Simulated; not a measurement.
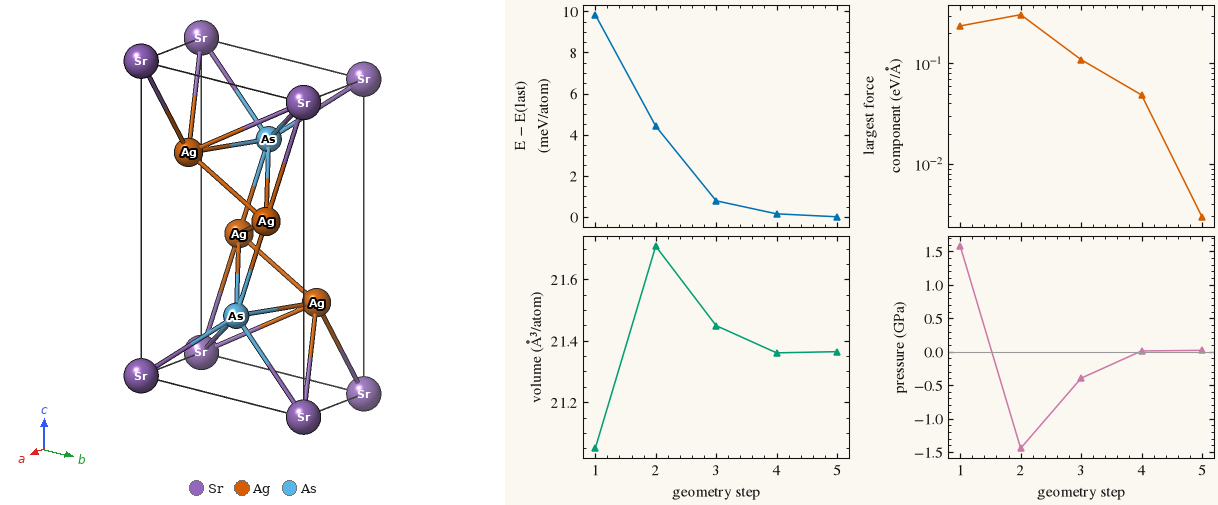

Beside the plot: the structure at the start.

History of a geometry optimisation. Atoms and cell relax. A closing SCF on a freshly chosen basis isn't drawn.

```
crystal:
  lattice:
    - [4.589552, 0.0, 0.0]
    - [-2.294776, 3.974671, 0.0]
    - [0.0, -2.649778, 8.07751]
  atoms:
    - { symbol: Sr, position: [0.0, 0.0, 0.0] }
    - { symbol: Ag, position: [0.14193, 0.28386, 0.42579] }
    - { symbol: Ag, position: [0.85807, 0.71614, 0.57421] }
    - { symbol: Ag, position: [0.43502, 0.87004, 0.30506] }
    - { symbol: Ag, position: [0.56498, 0.12996, 0.69494] }
    - { symbol: As, position: [0.25457, 0.50914, 0.76371] }
    - { symbol: As, position: [0.74543, 0.49086, 0.23629] }
  symmetry: { tolerance: 0.0003 }
kpoints:
  mp_grid: { grid: [5, 5, 5], shift: [0, 0, 0] }
magnetization:
  noncollinear: true
  spin_orbit: true
scf:
  occupations: { method: fermi_dirac }
hamiltonian:
  pseudopotentials: { kind: paw_fr }
  xc: pbe
basis:
  ecutwfc: 420
output:
  forces: true
  stress: true
  eigenvalues: true
relax:
  max_steps: 40
  cell: {}
```

Command:
```bash
dft run input.yaml --threads 1 --pin off --max-ram 2560MiB --backend cpu --events-out ev --progress --plain --runs-dir out
```

**How did it end, and what did it gain?**

The optimisation met its thresholds at geometry 5, counting the start as the first. The energy fell by about 9.8 meV/atom from the first step to the last. The largest force component goes from about 0.24 eV/Å at the start to 3 × 10⁻³ eV/Å at the end.

**What happens to the cell?**

The volume grows from 21.05 to 21.36 Å³ per atom (+1.5 %), overshooting to 21.71 at step 2, as the pressure goes from 1.6 GPa to about 0 GPa. The start was compressed.

The calculation behind this (7 atoms in its input) needed 11 min on one thread of Arm Neoverse V1, with a peak memory of 1.1 GiB. The host was shared with other jobs. The program was a development build.
